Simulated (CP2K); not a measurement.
# Core excitations of 2-methylimidazole at the C K edge

The C K edge of one free molecule of 2-methylimidazole (C₄H₆N₂), computed by linear-response time-dependent DFT in CP2K (PBE with 45 % exact exchange, aug-cc-pVDZ basis) at a relaxed geometry; the core level is corrected by the GW2X method. Each line is drawn as a Gaussian of 0.6 eV full width. Dashed lines mark the ionisation thresholds.

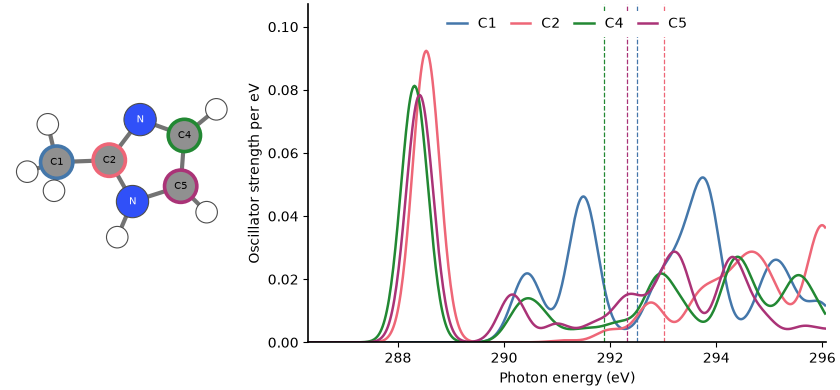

The first maxima lie at 288.3 eV for C4 (bonded to C, N and H), 288.4 eV for C5 (bonded to C, N and H), 288.5 eV for C2 (bonded to C and two N) and 290.4 eV for C1 (bonded to C and three H). The level of C2 is the deepest: its ionisation energy, 293.0 eV, exceeds that of C4 by 1.1 eV. C 1s lines computed in this way lie anywhere from about right to 2.5 eV too high, depending on the molecule; vibrations are left out. Past the threshold the finite basis replaces the continuum by separate lines, which shouldn't be read one by one.

Cost of the run (CP2K, core-level spectrum, PBEh(45%), all-electron, C4H6N2, 12 atoms, basis aug-cc-pVDZ): 39 s of wall time on 2 threads of Arm Neoverse V1, shared host.
